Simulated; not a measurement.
# Phonon dispersion of AlH₃

AlH₃, cubic, space group Pm3̄m (No. 221); a = 3.412 Å. Frequencies computed with PBEsol by density-functional perturbation theory on 4 × 4 × 4 wavevectors (a plane-wave cutoff of 420 eV and 12 × 12 × 12 k-points), at the computed lattice constants.

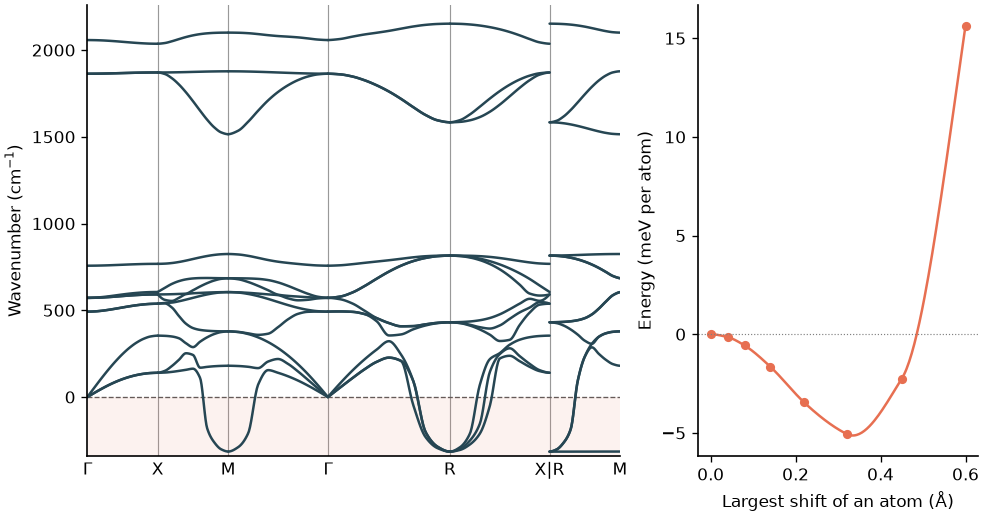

Imaginary frequencies are drawn below zero, as usual. Three branches dip below zero; the softest mode has 315i cm⁻¹, at R. A static lattice of this kind isn't a minimum of the energy with PBEsol: displacing the atoms along the softest mode lowers it. In it H has 100 % of the kinetic energy. The right-hand panel shows the energy as the atoms are moved along this pattern in the fixed cell: it falls to −5.1 meV per atom at a shift of about 0.32 Å and then rises again, one side of a double well. Interpolated over the whole Brillouin zone, roughly 3 % of the modes are imaginary. Vibrations at finite temperature, which this calculation leaves out, can still hold such a structure together.

This is a hypothetical crystal: its structure was drawn up for calculations, not measured.

Run time: 91 s on 4 threads of Arm Neoverse V2, shared host (DFPT phonons, PBEsol, AlH3, 4 atoms, k-mesh 12×12×12, cutoff 420 eV, q-mesh 4×4×4).
